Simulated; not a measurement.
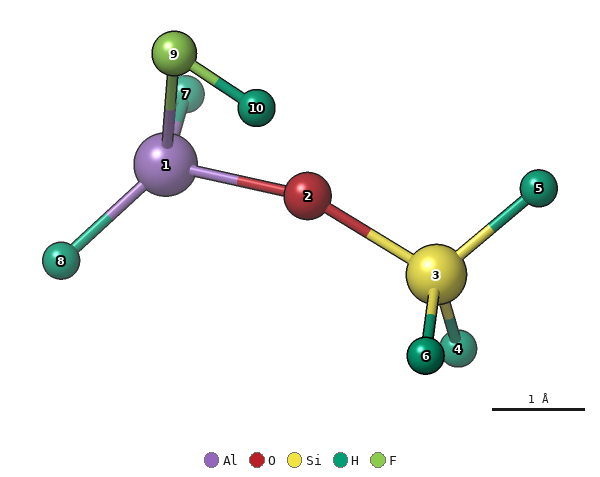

*The starting structure (ball-and-stick view, seen at a tilt; atoms are numbered from 1 in the order of the input). Sticks mark near contacts.*

Molecular dynamics, with input and output: AlSiH₆OF (part 1 of 3)

System: AlSiH₆OF.
Method: RHF/def2-SVP.

It belongs to a series of runs on one base structure; here: dynamics from the highest image of the converged band. Figures and captions count atoms from 1; the log counts them from 0 in places.

**Input file**
```yaml
crystal:
  periodic: [false, false, false]
  atoms:
    - { symbol: Al, position_ang: [-0.092127, 0.317312, -0.005703] }
    - { symbol: O, position_ang: [-0.584789, 0.254039, 1.764559] }
    - { symbol: Si, position_ang: [-1.362966, -0.493827, 3.027321] }
    - { symbol: H, position_ang: [-1.755476, -1.853031, 2.600128] }
    - { symbol: H, position_ang: [-0.448289, -0.571783, 4.184954] }
    - { symbol: H, position_ang: [-2.565107, 0.278277, 3.403826] }
    - { symbol: H, position_ang: [1.057266, -0.684125, -0.38622] }
    - { symbol: H, position_ang: [-1.247272, 0.754337, -0.977067] }
    - { symbol: F, position_ang: [0.636912, 1.841517, 0.860449] }
    - { symbol: H, position_ang: [0.107349, 1.316486, 1.644454] }
basis:
  gaussian: { orbitals: def2-SVP }
hamiltonian:
  xc: hf
md:
  timestep: 0.5
  n_steps: 200
  ensemble: nve
  temperature: 100.0
  initial_velocities: maxwell_boltzmann
  seed: 8943
```

Hardware: 1 thread of Arm Neoverse V2, 24 GiB of memory available, shared host.

Command:
```bash
dft run input.yaml --threads 1 --pin off --max-ram 2048MiB --backend cpu --events-out ev --progress --plain --runs-dir out
```

**Output**
```
Engine: dft, aarch64-unknown-linux-gnu
Functional definition: HF
  exchange = exact_x
  correlation = 0
950 factors; integrals over basis functions are off by at most 4.3e-4 eV
mean field evaluation 1: about -19274.6632 eV, gradient 3.5e1 eV
mean field evaluation 2: about -19274.6911 eV, gradient 3.5e1 eV
mean field evaluation 4: about -19277.3067 eV, gradient 2.8e0 eV
mean field evaluation 8: about -19277.3385 eV, gradient 1.2e-4 eV
mean field -19277.33854736 eV, -708.4291249661 hartree, gradient 1.2e-5 eV, S^2 0.000000; 0 other end points of the search recorded, 0 dependent functions left out
the calculation of the forces begins
reference -19277.33854736 eV, -708.4291249661 hartree; 25, 25 occupied and 69, 69 virtual orbitals, 950 factors
md step     0: t =     0.00 fs  T =   100.0 K  F+E_penalty+E_count = -19277.33854736 eV  E_kin = 0.103408 eV  conserved = -19277.23513936 eV  (32 SCF iters)
these checks for a lower state are left out or cut short: starts, cluster_reference, orbital_swaps, neighbouring_geometries, increment
950 factors; integrals over basis functions are off by at most 4.3e-4 eV
mean field evaluation 16: about -19277.3382 eV, gradient 2.9e-3 eV
mean field -19277.33819817 eV, -708.4291121336 hartree, gradient 2.9e-5 eV, S^2 0.000000; 0 other end points of the search recorded, 0 dependent functions left out
the calculation of the forces begins
reference -19277.33819817 eV, -708.4291121336 hartree; 25, 25 occupied and 69, 69 virtual orbitals, 950 factors
md step     1: t =     0.50 fs  T =    99.7 K  F+E_penalty+E_count = -19277.33819817 eV  E_kin = 0.103063 eV  conserved = -19277.23513541 eV  (33 SCF iters)
[... from here on the SCF iterations and repeated set-up lines of each step are left out, up to the last step ...]
md step     2: t =     1.00 fs  T =    98.5 K  F+E_penalty+E_count = -19277.33693913 eV  E_kin = 0.101813 eV  conserved = -19277.23512647 eV  (33 SCF iters)
md step     3: t =     1.50 fs  T =    96.5 K  F+E_penalty+E_count = -19277.33491093 eV  E_kin = 0.099799 eV  conserved = -19277.23511201 eV  (33 SCF iters)
md step     4: t =     2.00 fs  T =    94.0 K  F+E_penalty+E_count = -19277.33234301 eV  E_kin = 0.097251 eV  conserved = -19277.23509226 eV  (33 SCF iters)
md step     5: t =     2.50 fs  T =    91.4 K  F+E_penalty+E_count = -19277.32954965 eV  E_kin = 0.094482 eV  conserved = -19277.23506779 eV  (33 SCF iters)
md step     6: t =     3.00 fs  T =    88.9 K  F+E_penalty+E_count = -19277.32692128 eV  E_kin = 0.091882 eV  conserved = -19277.23503928 eV  (32 SCF iters)
md step     7: t =     3.50 fs  T =    86.9 K  F+E_penalty+E_count = -19277.32491334 eV  E_kin = 0.089906 eV  conserved = -19277.23500767 eV  (33 SCF iters)
md step     8: t =     4.00 fs  T =    86.1 K  F+E_penalty+E_count = -19277.32403328 eV  E_kin = 0.089059 eV  conserved = -19277.23497382 eV  (32 SCF iters)
md step     9: t =     4.50 fs  T =    86.9 K  F+E_penalty+E_count = -19277.32482776 eV  E_kin = 0.089888 eV  conserved = -19277.23493947 eV  (32 SCF iters)
md step    10: t =     5.00 fs  T =    89.9 K  F+E_penalty+E_count = -19277.32786476 eV  E_kin = 0.092959 eV  conserved = -19277.23490569 eV  (32 SCF iters)
md step    11: t =     5.50 fs  T =    95.6 K  F+E_penalty+E_count = -19277.33371160 eV  E_kin = 0.098835 eV  conserved = -19277.23487619 eV  (33 SCF iters)
md step    12: t =     6.00 fs  T =   104.5 K  F+E_penalty+E_count = -19277.34288969 eV  E_kin = 0.108033 eV  conserved = -19277.23485687 eV  (33 SCF iters)
md step    13: t =     6.50 fs  T =   117.0 K  F+E_penalty+E_count = -19277.35579606 eV  E_kin = 0.120939 eV  conserved = -19277.23485736 eV  (32 SCF iters)
md step    14: t =     7.00 fs  T =   133.1 K  F+E_penalty+E_count = -19277.37257211 eV  E_kin = 0.137680 eV  conserved = -19277.23489192 eV  (32 SCF iters)
md step    15: t =     7.50 fs  T =   152.7 K  F+E_penalty+E_count = -19277.39291253 eV  E_kin = 0.157936 eV  conserved = -19277.23497686 eV  (32 SCF iters)
md step    16: t =     8.00 fs  T =   174.8 K  F+E_penalty+E_count = -19277.41584924 eV  E_kin = 0.180726 eV  conserved = -19277.23512332 eV  (32 SCF iters)
md step    17: t =     8.50 fs  T =   197.6 K  F+E_penalty+E_count = -19277.43962205 eV  E_kin = 0.204301 eV  conserved = -19277.23532140 eV  (31 SCF iters)
md step    18: t =     9.00 fs  T =   218.9 K  F+E_penalty+E_count = -19277.46185825 eV  E_kin = 0.226337 eV  conserved = -19277.23552146 eV  (32 SCF iters)
md step    19: t =     9.50 fs  T =   236.6 K  F+E_penalty+E_count = -19277.48031509 eV  E_kin = 0.244686 eV  conserved = -19277.23562932 eV  (34 SCF iters)
md step    20: t =    10.00 fs  T =   250.1 K  F+E_penalty+E_count = -19277.49420056 eV  E_kin = 0.258653 eV  conserved = -19277.23554785 eV  (31 SCF iters)
md step    21: t =    10.50 fs  T =   261.2 K  F+E_penalty+E_count = -19277.50542280 eV  E_kin = 0.270148 eV  conserved = -19277.23527481 eV  (32 SCF iters)
md step    22: t =    11.00 fs  T =   274.1 K  F+E_penalty+E_count = -19277.51840822 eV  E_kin = 0.283429 eV  conserved = -19277.23497948 eV  (31 SCF iters)
md step    23: t =    11.50 fs  T =   292.6 K  F+E_penalty+E_count = -19277.53754338 eV  E_kin = 0.302618 eV  conserved = -19277.23492490 eV  (32 SCF iters)
md step    24: t =    12.00 fs  T =   317.4 K  F+E_penalty+E_count = -19277.56347829 eV  E_kin = 0.328245 eV  conserved = -19277.23523327 eV  (32 SCF iters)
md step    25: t =    12.50 fs  T =   344.1 K  F+E_penalty+E_count = -19277.59154034 eV  E_kin = 0.355800 eV  conserved = -19277.23573988 eV  (31 SCF iters)
md step    26: t =    13.00 fs  T =   365.6 K  F+E_penalty+E_count = -19277.61419720 eV  E_kin = 0.378070 eV  conserved = -19277.23612695 eV  (32 SCF iters)
md step    27: t =    13.50 fs  T =   376.7 K  F+E_penalty+E_count = -19277.62570035 eV  E_kin = 0.389519 eV  conserved = -19277.23618114 eV  (32 SCF iters)
md step    28: t =    14.00 fs  T =   376.6 K  F+E_penalty+E_count = -19277.62529237 eV  E_kin = 0.389386 eV  conserved = -19277.23590637 eV  (32 SCF iters)
md step    29: t =    14.50 fs  T =   369.2 K  F+E_penalty+E_count = -19277.61725465 eV  E_kin = 0.381800 eV  conserved = -19277.23545495 eV  (32 SCF iters)
md step    30: t =    15.00 fs  T =   361.3 K  F+E_penalty+E_count = -19277.60865994 eV  E_kin = 0.373649 eV  conserved = -19277.23501053 eV  (32 SCF iters)
md step    31: t =    15.50 fs  T =   359.6 K  F+E_penalty+E_count = -19277.60652659 eV  E_kin = 0.371808 eV  conserved = -19277.23471857 eV  (32 SCF iters)
md step    32: t =    16.00 fs  T =   368.3 K  F+E_penalty+E_count = -19277.61548445 eV  E_kin = 0.380815 eV  conserved = -19277.23466912 eV  (32 SCF iters)
md step    33: t =    16.50 fs  T =   388.2 K  F+E_penalty+E_count = -19277.63631800 eV  E_kin = 0.401422 eV  conserved = -19277.23489594 eV  (33 SCF iters)
md step    34: t =    17.00 fs  T =   415.9 K  F+E_penalty+E_count = -19277.66547650 eV  E_kin = 0.430113 eV  conserved = -19277.23536308 eV  (32 SCF iters)
md step    35: t =    17.50 fs  T =   444.7 K  F+E_penalty+E_count = -19277.69578415 eV  E_kin = 0.459853 eV  conserved = -19277.23593125 eV  (32 SCF iters)
md step    36: t =    18.00 fs  T =   466.6 K  F+E_penalty+E_count = -19277.71880288 eV  E_kin = 0.482465 eV  conserved = -19277.23633838 eV  (32 SCF iters)
md step    37: t =    18.50 fs  T =   476.5 K  F+E_penalty+E_count = -19277.72898270 eV  E_kin = 0.492709 eV  conserved = -19277.23627321 eV  (32 SCF iters)
md step    38: t =    19.00 fs  T =   476.4 K  F+E_penalty+E_count = -19277.72822501 eV  E_kin = 0.492606 eV  conserved = -19277.23561888 eV  (32 SCF iters)
md step    39: t =    19.50 fs  T =   476.2 K  F+E_penalty+E_count = -19277.72715350 eV  E_kin = 0.492424 eV  conserved = -19277.23472918 eV  (32 SCF iters)
md step    40: t =    20.00 fs  T =   488.5 K  F+E_penalty+E_count = -19277.73941750 eV  E_kin = 0.505106 eV  conserved = -19277.23431156 eV  (32 SCF iters)
md step    41: t =    20.50 fs  T =   518.8 K  F+E_penalty+E_count = -19277.77126621 eV  E_kin = 0.536495 eV  conserved = -19277.23477145 eV  (32 SCF iters)
md step    42: t =    21.00 fs  T =   560.9 K  F+E_penalty+E_count = -19277.81576757 eV  E_kin = 0.580016 eV  conserved = -19277.23575206 eV  (33 SCF iters)
md step    43: t =    21.50 fs  T =   600.9 K  F+E_penalty+E_count = -19277.85795513 eV  E_kin = 0.621428 eV  conserved = -19277.23652755 eV  (32 SCF iters)
md step    44: t =    22.00 fs  T =   627.4 K  F+E_penalty+E_count = -19277.88551136 eV  E_kin = 0.648824 eV  conserved = -19277.23668745 eV  (33 SCF iters)
md step    45: t =    22.50 fs  T =   637.2 K  F+E_penalty+E_count = -19277.89526000 eV  E_kin = 0.658946 eV  conserved = -19277.23631407 eV  (32 SCF iters)
md step    46: t =    23.00 fs  T =   635.0 K  F+E_penalty+E_count = -19277.89240568 eV  E_kin = 0.656684 eV  conserved = -19277.23572127 eV  (32 SCF iters)
md step    47: t =    23.50 fs  T =   629.3 K  F+E_penalty+E_count = -19277.88594024 eV  E_kin = 0.650747 eV  conserved = -19277.23519329 eV  (32 SCF iters)
md step    48: t =    24.00 fs  T =   627.8 K  F+E_penalty+E_count = -19277.88413751 eV  E_kin = 0.649239 eV  conserved = -19277.23489810 eV  (32 SCF iters)
md step    49: t =    24.50 fs  T =   635.2 K  F+E_penalty+E_count = -19277.89172530 eV  E_kin = 0.656824 eV  conserved = -19277.23490162 eV  (32 SCF iters)
md step    50: t =    25.00 fs  T =   651.3 K  F+E_penalty+E_count = -19277.90868985 eV  E_kin = 0.673489 eV  conserved = -19277.23520104 eV  (32 SCF iters)
md step    51: t =    25.50 fs  T =   671.7 K  F+E_penalty+E_count = -19277.93031553 eV  E_kin = 0.694590 eV  conserved = -19277.23572587 eV  (32 SCF iters)
md step    52: t =    26.00 fs  T =   688.6 K  F+E_penalty+E_count = -19277.94842691 eV  E_kin = 0.712116 eV  conserved = -19277.23631136 eV  (33 SCF iters)
md step    53: t =    26.50 fs  T =   693.8 K  F+E_penalty+E_count = -19277.95415369 eV  E_kin = 0.717469 eV  conserved = -19277.23668485 eV  (31 SCF iters)
md step    54: t =    27.00 fs  T =   682.4 K  F+E_penalty+E_count = -19277.94224919 eV  E_kin = 0.705702 eV  conserved = -19277.23654747 eV  (31 SCF iters)
md step    55: t =    27.50 fs  T =   657.3 K  F+E_penalty+E_count = -19277.91548090 eV  E_kin = 0.679665 eV  conserved = -19277.23581616 eV  (32 SCF iters)
md step    56: t =    28.00 fs  T =   629.1 K  F+E_penalty+E_count = -19277.88544699 eV  E_kin = 0.650576 eV  conserved = -19277.23487093 eV  (32 SCF iters)
md step    57: t =    28.50 fs  T =   611.3 K  F+E_penalty+E_count = -19277.86657469 eV  E_kin = 0.632176 eV  conserved = -19277.23439852 eV  (31 SCF iters)
md step    58: t =    29.00 fs  T =   610.5 K  F+E_penalty+E_count = -19277.86601646 eV  E_kin = 0.631261 eV  conserved = -19277.23475585 eV  (32 SCF iters)
md step    59: t =    29.50 fs  T =   621.7 K  F+E_penalty+E_count = -19277.87849801 eV  E_kin = 0.642916 eV  conserved = -19277.23558207 eV  (31 SCF iters)
md step    60: t =    30.00 fs  T =   633.7 K  F+E_penalty+E_count = -19277.89145281 eV  E_kin = 0.655246 eV  conserved = -19277.23620708 eV  (32 SCF iters)
md step    61: t =    30.50 fs  T =   636.9 K  F+E_penalty+E_count = -19277.89487895 eV  E_kin = 0.658605 eV  conserved = -19277.23627427 eV  (32 SCF iters)
md step    62: t =    31.00 fs  T =   629.7 K  F+E_penalty+E_count = -19277.88703394 eV  E_kin = 0.651159 eV  conserved = -19277.23587466 eV  (33 SCF iters)
md step    63: t =    31.50 fs  T =   617.2 K  F+E_penalty+E_count = -19277.87352167 eV  E_kin = 0.638223 eV  conserved = -19277.23529875 eV  (32 SCF iters)
md step    64: t =    32.00 fs  T =   607.5 K  F+E_penalty+E_count = -19277.86303059 eV  E_kin = 0.628224 eV  conserved = -19277.23480613 eV  (31 SCF iters)
md step    65: t =    32.50 fs  T =   607.9 K  F+E_penalty+E_count = -19277.86321325 eV  E_kin = 0.628661 eV  conserved = -19277.23455205 eV  (32 SCF iters)
md step    66: t =    33.00 fs  T =   622.3 K  F+E_penalty+E_count = -19277.87806986 eV  E_kin = 0.643468 eV  conserved = -19277.23460191 eV  (31 SCF iters)
md step    67: t =    33.50 fs  T =   649.7 K  F+E_penalty+E_count = -19277.90679594 eV  E_kin = 0.671843 eV  conserved = -19277.23495307 eV  (32 SCF iters)
md step    68: t =    34.00 fs  T =   685.0 K  F+E_penalty+E_count = -19277.94384399 eV  E_kin = 0.708319 eV  conserved = -19277.23552519 eV  (31 SCF iters)
md step    69: t =    34.50 fs  T =   719.7 K  F+E_penalty+E_count = -19277.98032520 eV  E_kin = 0.744195 eV  conserved = -19277.23612974 eV  (31 SCF iters)
md step    70: t =    35.00 fs  T =   745.2 K  F+E_penalty+E_count = -19278.00711446 eV  E_kin = 0.770644 eV  conserved = -19277.23647082 eV  (32 SCF iters)
md step    71: t =    35.50 fs  T =   757.3 K  F+E_penalty+E_count = -19278.01942031 eV  E_kin = 0.783147 eV  conserved = -19277.23627363 eV  (31 SCF iters)
md step    72: t =    36.00 fs  T =   759.2 K  F+E_penalty+E_count = -19278.02068439 eV  E_kin = 0.785122 eV  conserved = -19277.23556200 eV  (32 SCF iters)
md step    73: t =    36.50 fs  T =   761.0 K  F+E_penalty+E_count = -19278.02179138 eV  E_kin = 0.786957 eV  conserved = -19277.23483426 eV  (31 SCF iters)
md step    74: t =    37.00 fs  T =   772.5 K  F+E_penalty+E_count = -19278.03351258 eV  E_kin = 0.798777 eV  conserved = -19277.23473508 eV  (31 SCF iters)
md step    75: t =    37.50 fs  T =   794.8 K  F+E_penalty+E_count = -19278.05723307 eV  E_kin = 0.821842 eV  conserved = -19277.23539138 eV  (32 SCF iters)
md step    76: t =    38.00 fs  T =   819.0 K  F+E_penalty+E_count = -19278.08318283 eV  E_kin = 0.846921 eV  conserved = -19277.23626139 eV  (31 SCF iters)
md step    77: t =    38.50 fs  T =   833.1 K  F+E_penalty+E_count = -19278.09820472 eV  E_kin = 0.861488 eV  conserved = -19277.23671720 eV  (31 SCF iters)
md step    78: t =    39.00 fs  T =   830.2 K  F+E_penalty+E_count = -19278.09505562 eV  E_kin = 0.858492 eV  conserved = -19277.23656319 eV  (32 SCF iters)
md step    79: t =    39.50 fs  T =   812.0 K  F+E_penalty+E_count = -19278.07568508 eV  E_kin = 0.839677 eV  conserved = -19277.23600779 eV  (31 SCF iters)
md step    80: t =    40.00 fs  T =   786.2 K  F+E_penalty+E_count = -19278.04841800 eV  E_kin = 0.813043 eV  conserved = -19277.23537528 eV  (32 SCF iters)
md step    81: t =    40.50 fs  T =   762.2 K  F+E_penalty+E_count = -19278.02304740 eV  E_kin = 0.788135 eV  conserved = -19277.23491220 eV  (32 SCF iters)
md step    82: t =    41.00 fs  T =   746.7 K  F+E_penalty+E_count = -19278.00685039 eV  E_kin = 0.772100 eV  conserved = -19277.23475031 eV  (31 SCF iters)
md step    83: t =    41.50 fs  T =   742.1 K  F+E_penalty+E_count = -19278.00236027 eV  E_kin = 0.767432 eV  conserved = -19277.23492824 eV  (34 SCF iters)
md step    84: t =    42.00 fs  T =   745.9 K  F+E_penalty+E_count = -19278.00671218 eV  E_kin = 0.771309 eV  conserved = -19277.23540291 eV  (33 SCF iters)
md step    85: t =    42.50 fs  T =   750.8 K  F+E_penalty+E_count = -19278.01243852 eV  E_kin = 0.776412 eV  conserved = -19277.23602682 eV  (32 SCF iters)
md step    86: t =    43.00 fs  T =   748.0 K  F+E_penalty+E_count = -19278.01000428 eV  E_kin = 0.773483 eV  conserved = -19277.23652130 eV  (32 SCF iters)
md step    87: t =    43.50 fs  T =   730.9 K  F+E_penalty+E_count = -19277.99230427 eV  E_kin = 0.755771 eV  conserved = -19277.23653280 eV  (32 SCF iters)
md step    88: t =    44.00 fs  T =   700.2 K  F+E_penalty+E_count = -19277.95995945 eV  E_kin = 0.724083 eV  conserved = -19277.23587640 eV  (32 SCF iters)
md step    89: t =    44.50 fs  T =   666.1 K  F+E_penalty+E_count = -19277.92363225 eV  E_kin = 0.688770 eV  conserved = -19277.23486190 eV  (32 SCF iters)
```

Cost: the run behind this (10 atoms in its input) took 4.2 min of wall time on one thread of Arm Neoverse V2. The machine was shared, and the program was a development build.
